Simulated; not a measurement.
```csv
atom,x (Å),y (Å),z (Å)
C,-2.6601,0.0905,-0.0891
N,0.1336,0.1160,1.0936
Si,-0.8746,-0.1017,-0.5535
H,-2.8816,1.0960,0.3220
H,-3.2688,-0.0287,-1.0111
H,-2.9943,-0.6871,0.6270
H,-0.2717,0.9896,-1.3731
H,-0.4269,-1.4678,-0.9531
H,-0.0163,1.0435,1.5313
H,1.1545,0.0271,0.9362
H,-0.1160,-0.5918,1.8085
```

Geometry: PBE-D3(BJ)/def2-SVP.

The calculation used isolated molecule in a Gaussian basis; Kohn-Sham density functional theory, functional PBE0.

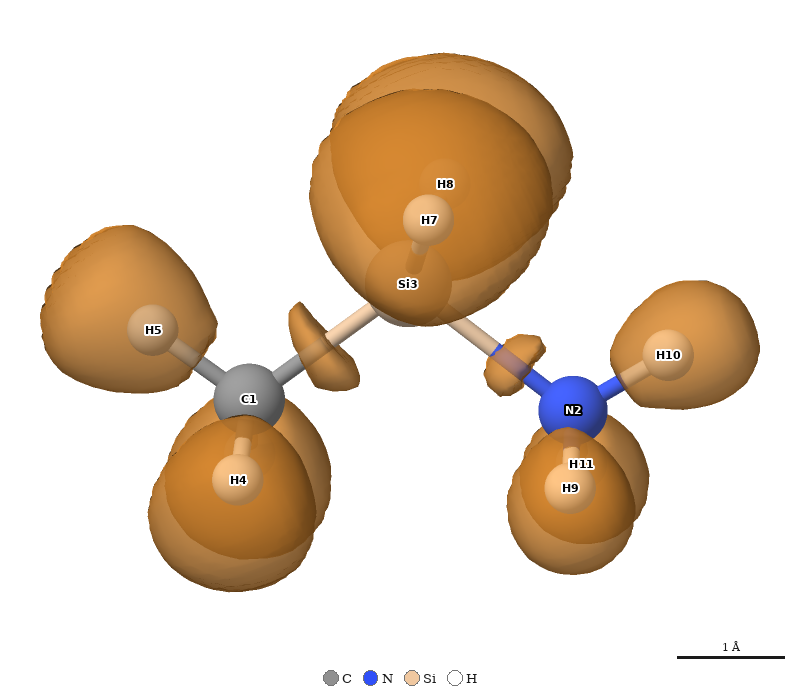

CH8NSi (SMILES C[SiH2][NH3+]) (charge +1). Isosurface of the ELF at 0.9 (orange), seen across its widest extent. Core shells and regions of very low density are left out.

**Describe the localisation domains.**

The ELF exceeds this value in one region between bonded C–Si atoms (shared pairs), one region between bonded N–Si atoms (shared pairs) and eight regions around hydrogen nuclei.

Values along some short contacts:
C–Si (1.85 Å): the ELF peaks at about 0.95 between the atoms; a shared electron pair. Si–N (1.94 Å): the ELF peaks at about 0.95 between the atoms: a polar covalent bond.

Run time: the run behind this (11 atoms in its input) took 4.8 s of wall time on 2 threads of Arm Neoverse V1. Launch command: `dft run input.yaml --threads 2 --pin off --max-ram 4350MiB --events-out events.jsonl --progress --plain --runs-dir runs`. The host was shared, so the time is rough. The program was a development build.
